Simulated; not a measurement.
Geometry relaxation, with input and output: Al₂H

Al₂H (3 atoms in the cell), computed with DFT PBE, scalar-relativistic, plane waves, PAW, no spin polarisation.

The structure was made by a generator, so it may or may not be a known phase. Figures and captions count atoms from 1; the log counts them from 0 in places.

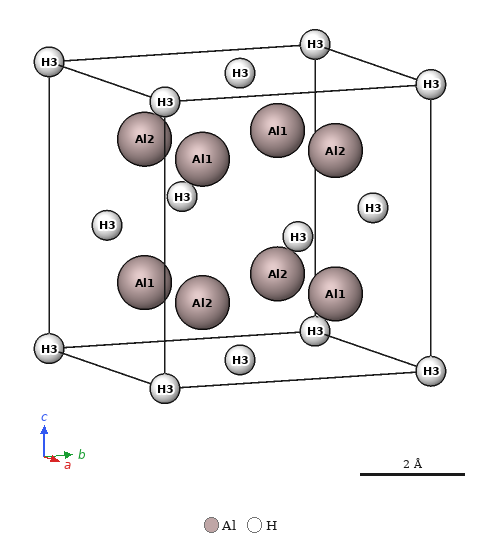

*The structure as given in the input (ball-and-stick view of the cell 4 times as large as that of the calculation, set on its symmetry axes, seen slightly off an axis; atoms are numbered from 1 in the order of the input).*

Input
```yaml
crystal:
  lattice:
    - [0.0, 2.80575898, 2.80575898]
    - [2.80575898, 0.0, 2.80575898]
    - [2.80575898, 2.80575898, 0.0]
  atoms:
    - { symbol: Al, position: [0.25, 0.25, 0.25] }
    - { symbol: Al, position: [0.75, 0.75, 0.75] }
    - { symbol: H, position: [0.0, 0.0, 0.0] }
basis:
  ecutwfc: 420
kpoints:
  mp_grid: { grid: [14, 14, 14] }
hamiltonian:
  xc: pbe
scf:
  occupations: { method: gaussian, width: 0.1 }
output:
  forces: true
  stress: true
  eigenvalues: true
relax:
  adjacent_minimum: "off"
  f_tol: 0.01
  max_steps: 80
  cell: { stress_tol: 0.05 }
```

Run as:
```bash
dft run input.yaml --threads 1 --pin off --max-ram 2560MiB --backend cpu --events-out ev --progress --plain --runs-dir out
```

Log
```
Engine: dft, x86_64-unknown-linux-gnu
Pseudopotentials: kind: paw
Pseudopotential: Al, paw, valence charge 3, recommended cutoff 420 eV (normal), Al.paw
Pseudopotential: H, paw, valence charge 1, recommended cutoff 420 eV (normal), H.paw
Functional definition: PBE
  parameter kappa = 0.804
  parameter beta = 0.06672455060314922
  exchange = pbe_x(kappa = kappa, mu = beta*pi^2/3)
  correlation = pbe_c(beta = beta)
Crystal: 3 atoms, lattice volume = 44.175 Å³
Basis set: ecut = 420 eV, 869 PW (Γ), exchange–correlation on 54×54×54 points (8 copies of the dense FFT grid, shifted against one another)
Bands: 8, of which v1, the nominal top of the filled ones, is band 4 counted from 1 (3 counted from 0)
Symmetry: 48 space group operations
Space group: Fm-3m (ITA 225), of the structure as read, at distance tolerance 3.5e-5 Å
k-points: 104 of 2744
Non-local potential: Al, projectors of the file, l = 0: 2, l = 1: 2, l = 2: 1
Non-local potential: H, projectors of the file, l = 0: 2, l = 1: 1
PAW form: soft (Blöchl's): semilocal exchange-correlation on the pseudo side does not see the compensation charge
PAW one-centre angular grid: Al, 110 points (default); XC on 64 Gauss nodes
PAW one-centre angular grid: H, 110 points (default); XC on 64 Gauss nodes
Initial density: superposition of atomic densities (neutral atoms: chi_scale 0, normalization atom), corrected by the library's trained network
Initial wavefunctions: pseudopotential atomic-orbital guess
Functional: x = pbe(κ = 0.804, μ = 0.2195149727645171), c = pbe(β = 0.06672455060314922)
SCF iter   1: F=—  HF=-1089.190389 eV  |F-HF|=—  |Δ(HF+E_count)|=         —  Δρ=1.40e-3  dr2=1.18e-3  ethr=1.77e-3  ⟨swp⟩=5.3  Hψ=6408  notcnv=0
preconditioner: auto → none  [metal: Δε(μ)=0.047 eV  Ē_g=8.033 eV  σ=0.100 eV  W_gap=0.26  n_scr=8 (ndim 8)  ℏωp=14.8 eV  f_vac=0.000  D(μ)=1.19/eV (n_scr^D=8)  sad-step TF]
SCF iter   2: F=—  HF=-1089.190524 eV  |F-HF|=—  |Δ(HF+E_count)|=   1.35e-4  Δρ=8.79e-4  dr2=3.96e-4  ethr=1.69e-5  ⟨swp⟩=1.2  Hψ=1707  notcnv=0
SCF iter   3: F=—  HF=-1089.190586 eV  |F-HF|=—  |Δ(HF+E_count)|=   6.23e-5  Δρ=8.98e-5  dr2=5.68e-6  ethr=5.66e-6  ⟨swp⟩=2.0  Hψ=1079  notcnv=0
SCF iter   4: F=—  HF=-1089.190576 eV  |F-HF|=—  |Δ(HF+E_count)|=   1.04e-5  Δρ=2.75e-5  dr2=2.94e-7  ethr=8.11e-8  ⟨swp⟩=2.0  Hψ=1074  notcnv=0
iter 5 did not close the SCF: its close was put off for the readings that it lacked (scf_convergence_deferred on its scf_iter line)
SCF iter   5: F=-1089.190576 eV  HF=-1089.190576 eV  |F-HF|=6.09e-11  |Δ(HF+E_count)|=   4.61e-8  Δρ=1.51e-6  dr2=1.46e-9  ethr=4.20e-9  ⟨swp⟩=2.0  Hψ=1088  notcnv=0
SCF iter   6: F=-1089.190576 eV  HF=-1089.190576 eV  |F-HF|=3.32e-11  |Δ(HF+E_count)|=  2.83e-10  Δρ=1.86e-7  dr2=1.37e-11  ethr=2.09e-11  ⟨swp⟩=2.2  Hψ=2813  notcnv=0
SCF 1 converged in 6 iterations: F = -1089.190576 eV  dr2 = 1.37e-11
  greatest PAW one-centre occupation: 0.488 electrons in one spin orbital (limit 2), on the Al atom at site 1 (counted from 0), in its partial waves of l = 0
relax step   1: F+E_penalty+E_count = -1089.19057556 eV  Δ(F+E_penalty+E_count) = +0.000e0 eV  max|allowed force component| = 2.159e-17 eV/Å  Δτ_max = 0.0000 Å  P = -3.967 GPa  Ω = 44.175 Å³  (6 SCF iters, dr2 threshold 1.00e-7 eV, accepted)
Crystal: 3 atoms, lattice volume = 40.347 Å³
Basis set: ecut = 420 eV, 749 PW (Γ), exchange–correlation on 54×54×54 points (8 copies of the dense FFT grid, shifted against one another)
Initial density: handed on by an earlier stage of this run
Initial wavefunctions: those handed on with the density
iter 1 solved again at ethr=1.65e-5 eV; its pass at ethr=3.10e-3 eV (dr2=1.16e-3 eV) is discarded
SCF iter   1: F=—  HF=-1089.235566 eV  |F-HF|=—  |Δ(HF+E_count)|=         —  Δρ=1.54e-3  dr2=1.06e-3  ethr=1.65e-5  ⟨swp⟩=1.0  Hψ=7326  notcnv=0
preconditioner: auto → none  [metal: Δε(μ)=0.012 eV  Ē_g=8.488 eV  σ=0.100 eV  W_gap=0.07  n_scr=8 (ndim 8)  ℏωp=15.5 eV  f_vac=0.000  D(μ)=1.17/eV (n_scr^D=8)]
SCF iter   2: F=—  HF=-1089.234425 eV  |F-HF|=—  |Δ(HF+E_count)|=   1.14e-3  Δρ=7.44e-4  dr2=2.02e-4  ethr=1.51e-5  ⟨swp⟩=1.0  Hψ=832  notcnv=0
SCF iter   3: F=—  HF=-1089.234101 eV  |F-HF|=—  |Δ(HF+E_count)|=   3.23e-4  Δρ=2.36e-4  dr2=2.91e-5  ethr=2.89e-6  ⟨swp⟩=1.9  Hψ=1128  notcnv=0
SCF iter   4: F=-1089.234091 eV  HF=-1089.234091 eV  |F-HF|=2.26e-8  |Δ(HF+E_count)|=   1.06e-5  Δρ=1.37e-5  dr2=6.44e-8  ethr=4.29e-9  ⟨swp⟩=3.9  Hψ=4401  notcnv=0
SCF 2 converged in 4 iterations: F = -1089.234091 eV  dr2 = 6.44e-8
  greatest PAW one-centre occupation: 0.486 electrons in one spin orbital (limit 2), on the Al atom at site 1 (counted from 0), in its partial waves of l = 0
relax step   2: F+E_penalty+E_count = -1089.23409086 eV  Δ(F+E_penalty+E_count) = -4.352e-2 eV  max|allowed force component| = 8.327e-17 eV/Å  Δτ_max = 0.0000 Å  P = +0.913 GPa  Ω = 40.347 Å³  energy of the carried Pulay correction = +2.040e-3 eV  (4 SCF iters, dr2 threshold 3.00e-7 eV, accepted)
Crystal: 3 atoms, lattice volume = 41.012 Å³
Basis set: ecut = 420 eV, 821 PW (Γ), exchange–correlation on 54×54×54 points (8 copies of the dense FFT grid, shifted against one another)
iter 1 solved again at ethr=4.69e-7 eV; its pass at ethr=3.10e-3 eV (dr2=3.28e-5 eV) is discarded
SCF iter   1: F=—  HF=-1089.235383 eV  |F-HF|=—  |Δ(HF+E_count)|=         —  Δρ=2.91e-4  dr2=4.13e-5  ethr=4.69e-7  ⟨swp⟩=2.0  Hψ=6866  notcnv=0
preconditioner: auto → none  [metal: Δε(μ)=0.023 eV  Ē_g=8.404 eV  σ=0.100 eV  W_gap=0.13  n_scr=8 (ndim 8)  ℏωp=15.3 eV  f_vac=0.000  D(μ)=1.18/eV (n_scr^D=8)]
SCF iter   2: F=—  HF=-1089.235331 eV  |F-HF|=—  |Δ(HF+E_count)|=   5.16e-5  Δρ=1.36e-4  dr2=7.03e-6  ethr=4.69e-7  ⟨swp⟩=1.4  Hψ=892  notcnv=0
SCF iter   3: F=—  HF=-1089.235320 eV  |F-HF|=—  |Δ(HF+E_count)|=   1.19e-5  Δρ=4.88e-5  dr2=1.30e-6  ethr=1.00e-7  ⟨swp⟩=2.0  Hψ=1141  notcnv=0
SCF iter   4: F=-1089.235319 eV  HF=-1089.235319 eV  |F-HF|=8.16e-10  |Δ(HF+E_count)|=   5.11e-7  Δρ=2.38e-6  dr2=1.84e-9  ethr=4.29e-9  ⟨swp⟩=5.0  Hψ=4195  notcnv=0
SCF 3 converged in 4 iterations: F = -1089.235319 eV  dr2 = 1.84e-9
relax step   3: F+E_penalty+E_count = -1089.23531906 eV  Δ(F+E_penalty+E_count) = -1.228e-3 eV  max|allowed force component| = 1.049e-16 eV/Å  Δτ_max = 0.0000 Å  P = -0.128 GPa  Ω = 41.012 Å³  energy of the carried Pulay correction = +1.673e-3 eV  (4 SCF iters, dr2 threshold 3.00e-7 eV, accepted)
Crystal: 3 atoms, lattice volume = 40.929 Å³
iter 1 solved again at ethr=6.85e-9 eV; its pass at ethr=3.10e-3 eV (dr2=4.80e-7 eV) is discarded
SCF iter   1: F=—  HF=-1089.235407 eV  |F-HF|=—  |Δ(HF+E_count)|=         —  Δρ=3.50e-5  dr2=5.96e-7  ethr=6.85e-9  ⟨swp⟩=2.0  Hψ=6789  notcnv=0
preconditioner: auto → none  [metal: Δε(μ)=0.024 eV  Ē_g=8.414 eV  σ=0.100 eV  W_gap=0.13  n_scr=8 (ndim 8)  ℏωp=15.4 eV  f_vac=0.000  D(μ)=1.18/eV (n_scr^D=8)]
SCF iter   2: F=—  HF=-1089.235399 eV  |F-HF|=—  |Δ(HF+E_count)|=   7.84e-6  Δρ=1.66e-5  dr2=1.05e-7  ethr=6.85e-9  ⟨swp⟩=1.5  Hψ=924  notcnv=0
SCF iter   3: F=-1089.235399 eV  HF=-1089.235399 eV  |F-HF|=1.31e-8  |Δ(HF+E_count)|=   1.83e-7  Δρ=5.73e-6  dr2=1.80e-8  ethr=5.88e-10  ⟨swp⟩=4.0  Hψ=2341  notcnv=0
SCF 4 converged in 3 iterations: F = -1089.235399 eV  dr2 = 1.80e-8
relax step   4: F+E_penalty+E_count = -1089.23539884 eV  Δ(F+E_penalty+E_count) = -7.977e-5 eV  max|allowed force component| = 3.855e-17 eV/Å  Δτ_max = 0.0000 Å  P = -0.003 GPa  Ω = 40.929 Å³  energy of the carried Pulay correction = +1.718e-3 eV  (3 SCF iters, dr2 threshold 4.11e-8 eV, accepted)
Initial wavefunctions: pseudopotential atomic-orbital guess (no wavefunctions were taken with the density)
iter 1 solved again at ethr=1.76e-8 eV; its pass at ethr=3.10e-3 eV (dr2=1.23e-6 eV) is discarded
SCF iter   1: F=—  HF=-1089.234110 eV  |F-HF|=—  |Δ(HF+E_count)|=         —  Δρ=1.03e-4  dr2=4.26e-7  ethr=1.76e-8  ⟨swp⟩=3.0  Hψ=8976  notcnv=0
SCF iter   2: F=—  HF=-1089.234105 eV  |F-HF|=—  |Δ(HF+E_count)|=   4.51e-6  Δρ=5.18e-5  dr2=1.00e-7  ethr=6.08e-9  ⟨swp⟩=2.5  Hψ=1131  notcnv=0
SCF iter   3: F=—  HF=-1089.234106 eV  |F-HF|=—  |Δ(HF+E_count)|=   1.01e-6  Δρ=4.49e-6  dr2=4.82e-9  ethr=1.43e-9  ⟨swp⟩=2.0  Hψ=1186  notcnv=0
SCF iter   4: F=—  HF=-1089.234106 eV  |F-HF|=—  |Δ(HF+E_count)|=   2.75e-9  Δρ=8.16e-7  dr2=1.29e-10  ethr=6.88e-11  ⟨swp⟩=2.2  Hψ=1088  notcnv=0
SCF iter   5: F=-1089.234106 eV  HF=-1089.234106 eV  |F-HF|=2.27e-13  |Δ(HF+E_count)|=  1.27e-10  Δρ=7.36e-8  dr2=1.26e-12  ethr=1.00e-12  ⟨swp⟩=5.0  Hψ=2598  notcnv=0
SCF 5 converged in 5 iterations: F = -1089.234106 eV  dr2 = 1.26e-12
relax step   5: F+E_penalty+E_count = -1089.23410623 eV  Δ(F+E_penalty+E_count) = +1.293e-3 eV  max|allowed force component| = 2.853e-17 eV/Å  Δτ_max = 0.0000 Å  P = -0.043 GPa  Ω = 40.929 Å³  stress off target by 4.26e-2 GPa  SCF on the basis re-selected at this cell (its energy is not comparable with the rows above)  (5 SCF iters)
```

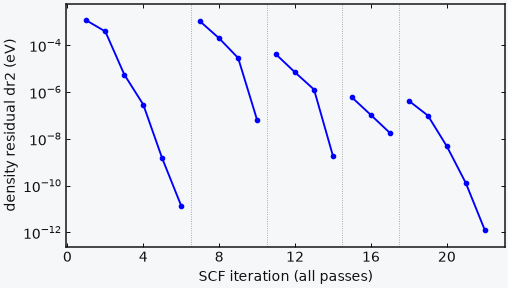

*Convergence of the self-consistent field: density residual dr2 against the SCF iteration. The dotted lines part the SCF passes of the relaxation: geometry steps, rejected trials and re-solves on a re-selected basis.*

The 5 passes take 3 to 6 iterations each, 22 in all.

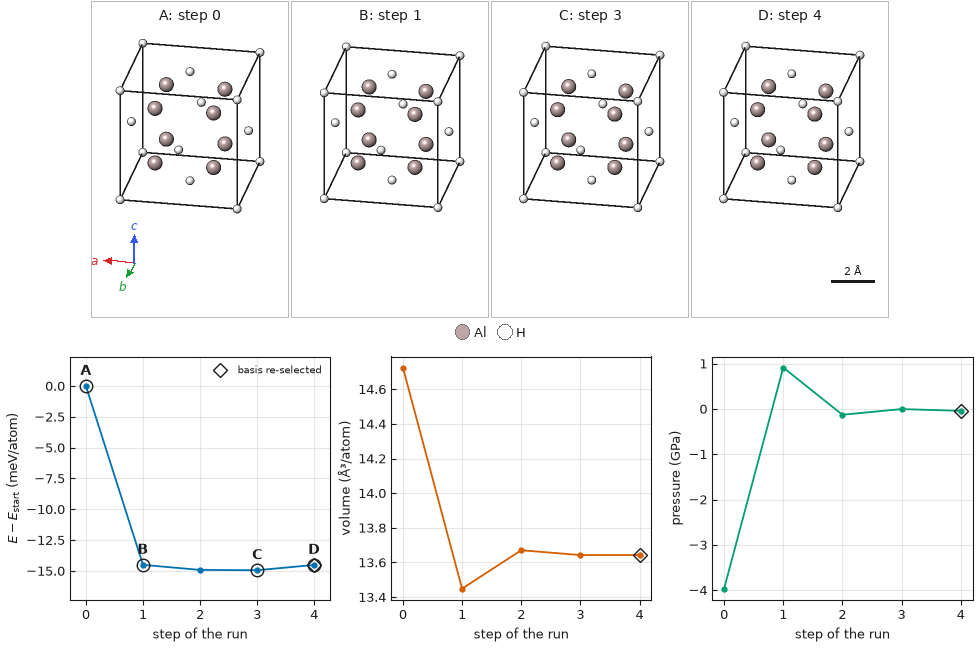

*Frames of the relaxation (ball-and-stick view of the cell 4 times as large as that of the calculation, set on its symmetry axes, seen at an oblique angle) above the curves, on which the letters mark them (the first geometry is step 0 here and step 1 in the log).*

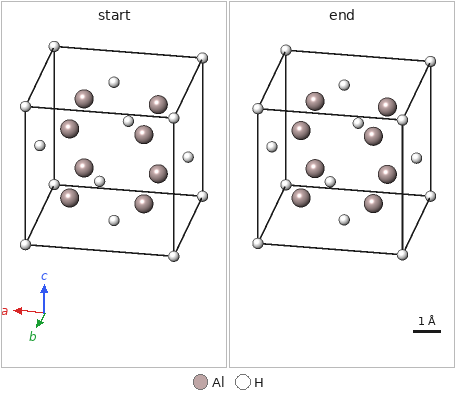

*Before (left) and after (right) the relaxation, at one scale (ball-and-stick view of the cell 4 times as large as that of the calculation, set on its symmetry axes, seen at an oblique angle).*

The atoms keep their places relative to the cell (all moves are under 0.005 Å). The drawn cell changes as follows: a = b = c 5.612 → 5.471 Å (−2.5 %); the volume changes by −7.3 %. The space group stays Fm-3m (No. 225). The energy falls by 14.9 meV per atom in 3 geometry steps. All forces vanish by symmetry, so only the cell relaxes. Pressure: −3.97 GPa at the start and −0.04 GPa at the end. A last SCF at the same geometry on a re-selected plane-wave basis shifts the energy by +0.4 meV per atom.

```
basis re-selected at this cell: Δ(F+E_penalty+E_count) = +1.293e-3 eV, ΔP = -0.039 GPa vs the last step (what re-selecting the basis moved, of the pressure what is left beyond the Pulay correction that the steps carried, after the strain that the cell walked since its last selection, with what the two solves' SCF thresholds leave and, on support functions, any second-order correction that the steps lacked; it is no measure of the basis error at this ecutwfc). This SCF's stress stands 4.26e-2 GPa from its target on what of the cell is left free (relax.cell.stress_tol is 5.00e-2 GPa) and its largest allowed force component is 2.85e-17 eV/Å (relax.f_tol is 1.00e-2 eV/Å): within both
SCF converged after 5 iterations
Free energy (F): -1089.234106 eV
Harris-Foulkes:  -1089.234106 eV  (|F-HF|=2.27e-13)
Internal energy: -1089.228216 eV  (E = F + TS)
E sigma→0 (E₀):  -1089.231161 eV
Entropy (-TS):   -0.005891 eV (-1.964 meV/atom)
Fermi energy:    6.185733 eV
--- Per-component energies (eV) ---
  E_band       = 13.145306
  E_kinetic    = 55.010450
  E_local      = 5.226155  (includes V_loc(G=0)·N_el)
  E_nonlocal   = 22.848731
  E_hartree    = 2.555667
  E_xc         = -86.737006
  E_vxc        = -67.276369  (∫ρ·V_xc dr)
  E_paw        = -935.000671  (= ΣΔE_a)
  E_vpaw       = -7.774058  (= ΣTr[D̂ρ^β])
  E_aug_tail   = -0.000935  (compensation charges beyond the density's cutoff)
  E_ewald      = -153.130607
  E_smearing   = -0.005891  (= −TS)
  E_closure    = 0.000000  (closes the sum)
  Σ components = -1089.234106   (vs F -1089.234106, Δ=0.00e0)
--- Forces (eV/Å), atoms counted from 1 ---
  atom   1  Al     0.00000000     0.00000000     0.00000000
  atom   2  Al     0.00000000    -0.00000000    -0.00000000
  atom   3  H     -0.00000000     0.00000000    -0.00000000
  max |Σ_I F_I| component: 2.78e-17 eV/Å
--- Stress (GPa, compression-positive) ---
       -0.042644       0.000000       0.000000
        0.000000      -0.042644      -0.000000
        0.000000      -0.000000      -0.042644
  P = ⅓ Tr σ = -0.0426 GPa (-0.426 kbar)
--- Band table (eV; the first three rows and the last of 104) ---
  k-point 0: bands = ["-4.6064", "7.4890", "8.6274", "8.6274", "8.6274", "10.7974", "10.7974", "10.7974"]
  k-point 1: bands = ["-4.5333", "7.0668", "8.0501", "8.5130", "8.5130", "11.0377", "11.0377", "11.5486"]
  k-point 2: bands = ["-4.3149", "5.7515", "7.6618", "8.2832", "8.2832", "11.4603", "11.4603", "12.0409"]
  k-point 103: bands = ["-0.1370", "1.3992", "2.0879", "2.8961", "9.3337", "9.9066", "11.6880", "12.6046"]
--- Relaxed structure (4 steps of the walk, 4 accepted, 1 SCFs on fresh bases) ---
  F+E_penalty+E_count = -1089.23410623 eV   max|allowed force component| = 2.853e-17 eV/Å   (the final SCF, on the basis selected at the relaxed cell)
  cell:  # Å, volume = 40.9287 Å³
    - [1.8215955017601734e-33, 2.735263623588028, 2.7352636235880285]
    - [2.735263623588028, -5.095372032895576e-35, 2.7352636235880285]
    - [2.735263623588028, 2.735263623588028, 3.439376122204525e-34]
  atoms:
    - { symbol: Al, position: [0.25, 0.25, 0.25] }
    - { symbol: Al, position: [0.75, 0.75, 0.7499999999999998] }
    - { symbol: H, position: [1.661589993093372e-33, -1.4604307082664617e-33, -1.4034673562834859e-33] }
```

Trajectory as extended XYZ (Å, eV, eV/Å), 5 frames, from step=1 to step=5
```
3
Lattice="0.0000 2.8058 2.8058 2.8058 0.0000 2.8058 2.8058 2.8058 0.0000" Properties=species:S:1:pos:R:3:forces:R:3 step=1 energy=-1089.19058 pressure_GPa=-3.97
Al    1.4029    1.4029    1.4029    0.0000   0.0000   0.0000
Al    4.2086    4.2086    4.2086    0.0000   0.0000   0.0000
H     0.0000    0.0000    0.0000    0.0000   0.0000   0.0000
3
Lattice="0.0000 2.7222 2.7222 2.7222 0.0000 2.7222 2.7222 2.7222 0.0000" Properties=species:S:1:pos:R:3:forces:R:3 step=2 energy=-1089.23409 pressure_GPa=0.91
Al    1.3611    1.3611    1.3611    0.0000   0.0000   0.0000
Al    4.0834    4.0834    4.0834    0.0000   0.0000   0.0000
H     0.0000    0.0000    0.0000    0.0000   0.0000   0.0000
3
Lattice="0.0000 2.7371 2.7371 2.7371 0.0000 2.7371 2.7371 2.7371 0.0000" Properties=species:S:1:pos:R:3:forces:R:3 step=3 energy=-1089.23532 pressure_GPa=-0.13
Al    1.3686    1.3686    1.3686    0.0000   0.0000   0.0000
Al    4.1057    4.1057    4.1057    0.0000   0.0000   0.0000
H     0.0000    0.0000    0.0000    0.0000   0.0000   0.0000
3
Lattice="0.0000 2.7353 2.7353 2.7353 0.0000 2.7353 2.7353 2.7353 0.0000" Properties=species:S:1:pos:R:3:forces:R:3 step=4 energy=-1089.23540 pressure_GPa=-0.00
Al    1.3676    1.3676    1.3676    0.0000   0.0000   0.0000
Al    4.1029    4.1029    4.1029    0.0000   0.0000   0.0000
H     0.0000    0.0000    0.0000    0.0000   0.0000   0.0000
3
Lattice="0.0000 2.7353 2.7353 2.7353 0.0000 2.7353 2.7353 2.7353 0.0000" Properties=species:S:1:pos:R:3:forces:R:3 step=5 energy=-1089.23411 pressure_GPa=-0.04
Al    1.3676    1.3676    1.3676    0.0000   0.0000   0.0000
Al    4.1029    4.1029    4.1029    0.0000   0.0000   0.0000
H     0.0000    0.0000    0.0000    0.0000   0.0000   0.0000
```

Key numbers

- outcome: converged
- space group (tolerance 0.01 Å): Fm-3m (225)
- electrons treated: 7
- free energy: −1089.2341 eV
- Fermi energy: 6.186 eV
- gap on the k-point mesh: none (metallic)
- pressure: −0.04 GPa
- final volume: 40.93 Å³
- largest force (length of the vector) at the end: under 0.001 eV/Å
- final cell: a = 3.868 Å, b = 3.868 Å, c = 3.868 Å, α = 60.00°, β = 60.00°, γ = 60.00°
- hardware: 1 thread of Intel Xeon @ 2.70GHz, 189 GiB of memory available, shared host
- wall time: 13 s
- peak memory: 0.36 GiB
